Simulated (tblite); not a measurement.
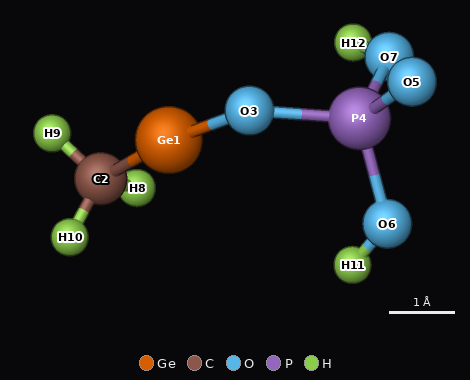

*The starting structure (ball-and-stick view, seen at a tilt; atoms are numbered from 1 in the order of the input). Sticks mark near contacts.*

Bond lengths as drawn: C–Ge 1.93 Å, C–H 1.00 to 1.06 Å, Ge–O 1.84 Å, H–O 0.95 to 0.96 Å and O–P 1.72 to 1.74 Å.

# Geometry relaxation, with input and output: CH₅GeO₄P (part 1 of 2)

System: CH₅GeO₄P, SMILES [CH3][Ge][O]P(=O)(O)O.
Method: GFN2-xTB geometry optimisation, gas phase (tblite 0.8.0).

Log
```
step      E/eV     max force
  0    -690.85863    8.047
  1    -693.28966    4.385
  2    -693.39184   19.966
  3    -694.72915    2.972
  4    -694.99954    1.963
  5    -695.32609    1.578
  6    -695.49278    1.531
  7    -695.63554    1.038
  8    -695.67149    0.719
  9    -695.75486    1.075
 10    -695.80419    1.407
 11    -695.88900    1.225
 12    -695.94860    0.943
 13    -696.01965    0.874
 14    -696.06396    1.109
 15    -696.09896    0.944
 16    -696.13310    0.527
 17    -696.16556    0.506
 18    -696.20178    0.929
 19    -696.24547    1.041
 20    -696.27852    0.471
 21    -696.29862    0.425
 22    -696.31737    0.774
 23    -696.33517    0.869
 24    -696.34930    0.609
 25    -696.35496    0.156
 26    -696.35830    0.133
 27    -696.36083    0.254
 28    -696.36347    0.251
 29    -696.36606    0.161
 30    -696.36806    0.107
 31    -696.36942    0.102
 32    -696.37082    0.115
 33    -696.37287    0.166
 34    -696.37638    0.182
 35    -696.38012    0.187
 36    -696.38375    0.174
 37    -696.38671    0.144
 38    -696.38950    0.177
 39    -696.39288    0.162
 40    -696.39551    0.191
 41    -696.39653    0.409
 42    -696.39959    0.173
 43    -696.40187    0.112
 44    -696.40535    0.150
 45    -696.40797    0.143
 46    -696.40914    0.107
 47    -696.41012    0.083
 48    -696.41123    0.085
 49    -696.41261    0.115
 50    -696.41377    0.123
 51    -696.41474    0.241
 52    -696.41626    0.132
 53    -696.41856    0.128
 54    -696.42290    0.171
 55    -696.42803    0.210
 56    -696.43729    0.335
 57    -696.44725    0.377
 58    -696.45268    0.597
 59    -696.45513    0.641
 60    -696.46391    0.288
 61    -696.46689    0.324
 62    -696.47108    0.258
 63    -696.47468    0.170
 64    -696.47573    0.088
 65    -696.47635    0.060
 66    -696.47655    0.074
 67    -696.47668    0.042
 68    -696.47687    0.042
 69    -696.47705    0.052
 70    -696.47725    0.048
 71    -696.47735    0.029
 72    -696.47740    0.010
 73    -696.47742    0.009
 74    -696.47743    0.008
 75    -696.47744    0.009
 76    -696.47746    0.012
 77    -696.47749    0.016
 78    -696.47756    0.024
 79    -696.47765    0.028
 80    -696.47775    0.031
 81    -696.47786    0.031
 82    -696.47800    0.028
 83    -696.47821    0.047
 84    -696.47850    0.061
 85    -696.47882    0.055
 86    -696.47911    0.041
 87    -696.47932    0.042
 88    -696.47953    0.046
 89    -696.47964    0.068
 90    -696.47989    0.040
 91    -696.48006    0.050
 92    -696.48026    0.037
 93    -696.48038    0.035
 94    -696.48058    0.029
 95    -696.48070    0.022
 96    -696.48081    0.027
 97    -696.48089    0.029
 98    -696.48097    0.022
 99    -696.48105    0.032
100    -696.48118    0.034
101    -696.48136    0.049
102    -696.48177    0.073
103    -696.48251    0.092
104    -696.48360    0.136
105    -696.48035    0.390
106    -696.48532    0.105
107    -696.48501    0.246
108    -696.48645    0.058
109    -696.48692    0.106
110    -696.48738    0.116
111    -696.48809    0.128
112    -696.48874    0.120
113    -696.48972    0.126
114    -696.49076    0.111
115    -696.49132    0.152
116    -696.49236    0.139
117    -696.49311    0.091
118    -696.49355    0.084
119    -696.49394    0.083
120    -696.49423    0.061
121    -696.49451    0.169
122    -696.49525    0.118
123    -696.49924    0.154
124    -696.48410    1.111
125    -696.49334    0.826
126    -696.49238    0.584
127    -696.50720    0.168
128    -696.51055    0.287
129    -696.51164    0.654
130    -696.51703    0.288
131    -696.52167    0.195
132    -696.52604    0.390
133    -696.52971    0.302
134    -696.53269    0.280
135    -696.53701    0.609
136    -696.54105    0.215
137    -696.54604    0.287
138    -696.55086    0.702
139    -696.55504    0.391
140    -696.56139    0.229
141    -696.56751    1.013
142    -696.57588    0.243
143    -696.58061    0.153
144    -696.58228    0.726
145    -696.58739    0.174
146    -696.58993    0.103
147    -696.59502    0.174
148    -696.59703    0.127
149    -696.59893    0.139
150    -696.59964    0.132
151    -696.60045    0.103
152    -696.60174    0.124
153    -696.60462    0.134
154    -696.60741    0.157
155    -696.60958    0.197
156    -696.61206    0.116
157    -696.61503    0.123
158    -696.61688    0.233
159    -696.61857    0.146
160    -696.61978    0.089
161    -696.62097    0.150
162    -696.62149    0.065
163    -696.62194    0.081
164    -696.62218    0.048
165    -696.62253    0.051
166    -696.62312    0.052
167    -696.62356    0.059
168    -696.62400    0.061
169    -696.62473    0.065
170    -696.62632    0.124
171    -696.63081    0.377
172    -696.62657    0.782
173    -696.65443    0.642
174    -696.69901    1.019
175    -696.74072    1.185
176    -696.78613    1.309
177    -696.83976    1.220
178    -696.82536    1.095
179    -696.90420    0.597
180    -696.91914    0.487
181    -696.93626    0.467
182    -696.94589    0.360
183    -696.95505    0.268
184    -696.95999    0.157
185    -696.96328    0.220
186    -696.96584    0.135
187    -696.96670    0.311
188    -696.96818    0.197
189    -696.97019    0.129
190    -696.97280    0.185
191    -696.97564    0.334
192    -696.97888    0.118
193    -696.98056    0.410
194    -696.98211    0.135
195    -696.98316    0.102
196    -696.98401    0.173
197    -696.98496    0.235
198    -696.98614    0.154
199    -696.98669    0.083
200    -696.98743    0.111
201    -696.98743    0.111
202    -696.99167    0.160
203    -696.99284    0.080
204    -696.99354    0.144
205    -696.99447    0.195
206    -696.99400    0.213
207    -696.99486    0.181
208    -696.99411    0.239
209    -696.99567    0.055
210    -696.99631    0.073
211    -696.99648    0.151
212    -696.99694    0.086
213    -696.99742    0.042
214    -696.99787    0.097
215    -696.99857    0.095
216    -696.99888    0.091
217    -696.99932    0.054
218    -696.99968    0.054
219    -696.99971    0.109
220    -696.99980    0.069
221    -696.99944    0.147
222    -696.99995    0.026
223    -696.99994    0.098
224    -697.00005    0.020
225    -697.00007    0.021
226    -697.00013    0.021
227    -697.00017    0.020
228    -697.00018    0.024
229    -697.00020    0.013
230    -697.00021    0.011
231    -697.00021    0.005
```

Trajectory as extended XYZ (Å, eV, eV/Å), 18 of the 27 frames kept, from step=0 to step=231
```
12
Properties=species:S:1:pos:R:3:forces:R:3 step=0 energy=-690.85863
Ge    1.7895   -1.9361    0.1213    4.8720  -0.6820   0.4180
C     0.6771   -3.2731    0.9552   -0.4490  -1.3540  -0.1140
O     2.5819   -0.5371   -0.7768   -3.5360   4.1550  -2.3190
P     1.7386    0.7977   -1.4903    4.9320   4.3510  -2.6580
O     2.8516    1.9079   -2.1945   -5.4820  -4.9690   3.1620
O     0.6497    0.2194   -2.7004    1.5700   0.9790   2.1880
O     0.8215    1.6070   -0.2522    1.3500  -1.3030  -2.5930
H    -0.2690   -2.9511    1.0515   -3.8910   0.4500   0.7690
H     1.0726   -3.5211    1.9028    0.4620  -0.2240   1.1320
H     0.6895   -4.1577    0.3631   -0.1340  -0.9450  -0.5010
H     0.1924   -0.6239   -2.6777    0.2310   0.0520   0.3840
H     0.5080    1.2050    0.5485    0.0770  -0.5100   0.1330
12
Properties=species:S:1:pos:R:3:forces:R:3 step=18 energy=-696.20178
Ge    2.4978   -2.0622    0.1290   -0.0280  -0.3260   0.2160
C     0.7962   -3.0713    0.8340    0.3820   0.0410  -0.0370
O     1.7283   -0.6403   -0.6369    0.0440  -0.4600   0.2720
P     1.6464    0.7243   -1.4363    0.0540   0.7940  -0.4790
O     2.8646    1.3821   -1.8872   -0.3710  -0.2870   0.1960
O     0.6428    0.3126   -2.6142    0.2380  -0.0700   0.2190
O     0.7497    1.5870   -0.4187    0.2670  -0.2680  -0.1060
H    -0.1666   -2.5456    0.8312    0.2770  -0.1610  -0.0340
H     1.0281   -3.4181    1.8530   -0.1450   0.2220  -0.1800
H     0.7295   -3.9946    0.2410   -0.1710   0.2320   0.0000
H     0.2460   -0.5082   -2.3258   -0.2790   0.0310  -0.2410
H     0.5405    0.9711    0.2812   -0.2700   0.2510   0.1750
12
Properties=species:S:1:pos:R:3:forces:R:3 step=27 energy=-696.36083
Ge    2.6090   -2.0822    0.1311   -0.0300  -0.0540   0.0440
C     0.9074   -3.0215    0.7898   -0.0300   0.0040   0.0060
O     1.6257   -0.7542   -0.5582   -0.0260  -0.0240   0.0370
P     1.6273    0.6105   -1.3719    0.1570   0.1720  -0.1030
O     2.8946    1.1860   -1.7777   -0.0510  -0.0480   0.0190
O     0.6756    0.2551   -2.6019    0.0080   0.0410   0.0770
O     0.7757    1.5557   -0.4009   -0.0130  -0.0450  -0.0820
H     0.0283   -2.3805    0.7134    0.0400   0.0330  -0.0030
H     1.0003   -3.3418    1.8278    0.0290  -0.1050  -0.0270
H     0.7199   -3.9069    0.1782    0.0380  -0.0590   0.0820
H     0.0699   -0.4551   -2.3954   -0.0650   0.0670  -0.0020
H     0.3697    1.0718    0.3160   -0.0560   0.0180  -0.0490
12
Properties=species:S:1:pos:R:3:forces:R:3 step=45 energy=-696.40797
Ge    2.6016   -2.0899    0.1437   -0.0010   0.0320  -0.0190
C     0.9476   -3.0892    0.8243   -0.0130  -0.0040   0.0120
O     1.5714   -0.7511   -0.5005   -0.0170  -0.0370   0.0120
P     1.6697    0.5843   -1.3622    0.0420   0.0760  -0.0200
O     2.9756    1.0822   -1.7383    0.0190  -0.0730   0.0280
O     0.7410    0.2472   -2.6166   -0.1150   0.0070   0.0840
O     0.8187    1.5987   -0.4631   -0.0640  -0.0520   0.0010
H     0.0675   -2.4451    0.7803    0.0150  -0.0870   0.0270
H     1.0742   -3.4445    1.8477    0.0180   0.0220   0.0030
H     0.7635   -3.9730    0.2091   -0.0090   0.0300  -0.0150
H    -0.1009   -0.1284   -2.3546    0.0830   0.0160  -0.0820
H     0.1733    1.1457    0.0805    0.0420   0.0700  -0.0300
12
Properties=species:S:1:pos:R:3:forces:R:3 step=54 energy=-696.42290
Ge    2.5858   -2.0593    0.1257   -0.0290   0.0640  -0.0200
C     0.9814   -3.1074    0.8379   -0.0050  -0.0310   0.0070
O     1.4717   -0.7585   -0.4730   -0.1530  -0.0470   0.0040
P     1.6594    0.5592   -1.3406    0.0500   0.0230  -0.0140
O     3.0191    0.9345   -1.6659   -0.0050   0.0750  -0.0340
O     0.7405    0.2886   -2.6201   -0.0930  -0.0740   0.0470
O     0.8355    1.6367   -0.4895   -0.0390  -0.0990   0.0700
H     0.0789   -2.4946    0.8273    0.0330  -0.0470   0.0410
H     1.1482   -3.4796    1.8488    0.0010   0.0000   0.0050
H     0.8078   -3.9795    0.2045   -0.0060  -0.0220  -0.0040
H    -0.1370   -0.0234   -2.3881    0.1480   0.0310  -0.0790
H     0.1121    1.2203   -0.0167    0.1000   0.1280  -0.0240
12
Properties=species:S:1:pos:R:3:forces:R:3 step=72 energy=-696.47740
Ge    2.4367   -1.9086    0.0886   -0.0020   0.0050   0.0060
C     1.0500   -3.1842    0.8796   -0.0010   0.0030  -0.0020
O     1.1020   -0.7640   -0.4980    0.0020  -0.0030   0.0020
P     1.5893    0.5145   -1.3069   -0.0010  -0.0040   0.0060
O     3.0268    0.6227   -1.4814    0.0000  -0.0010  -0.0100
O     0.7790    0.4318   -2.6793   -0.0010   0.0010   0.0030
O     0.9457    1.7412   -0.5140   -0.0060  -0.0040   0.0020
H     0.0839   -2.6992    1.0137    0.0030  -0.0030   0.0080
H     1.3798   -3.5843    1.8384    0.0000  -0.0030   0.0000
H     0.9115   -4.0381    0.2131   -0.0030   0.0060  -0.0070
H    -0.0984    0.0634   -2.5830    0.0060   0.0020  -0.0030
H     0.0972    1.5418   -0.1205    0.0030  -0.0010  -0.0050
12
Properties=species:S:1:pos:R:3:forces:R:3 step=81 energy=-696.47786
Ge    2.4382   -1.8915    0.1184    0.0010  -0.0010  -0.0040
C     1.0534   -3.1852    0.8819    0.0010   0.0060   0.0130
O     1.0983   -0.7691   -0.5004   -0.0050  -0.0100  -0.0130
P     1.5880    0.5084   -1.3088    0.0050  -0.0080   0.0150
O     3.0257    0.6094   -1.4855    0.0090   0.0200   0.0130
O     0.7805    0.4344   -2.6825    0.0010   0.0020   0.0100
O     0.9478    1.7342   -0.5108    0.0160   0.0190  -0.0140
H     0.0926   -2.6969    1.0397   -0.0070  -0.0110  -0.0090
H     1.3885   -3.6101    1.8278    0.0090  -0.0150   0.0080
H     0.9041   -4.0213    0.1953   -0.0090   0.0230  -0.0050
H    -0.1009    0.0774   -2.5869   -0.0270  -0.0140  -0.0070
H     0.0873    1.5473   -0.1378    0.0060  -0.0120  -0.0050
```

The GFN2-xTB geometry optimisation behind this (12 atoms in its input) took 3.6 s on one thread of Intel Xeon 6975P-C. The host was shared, so the time is rough.
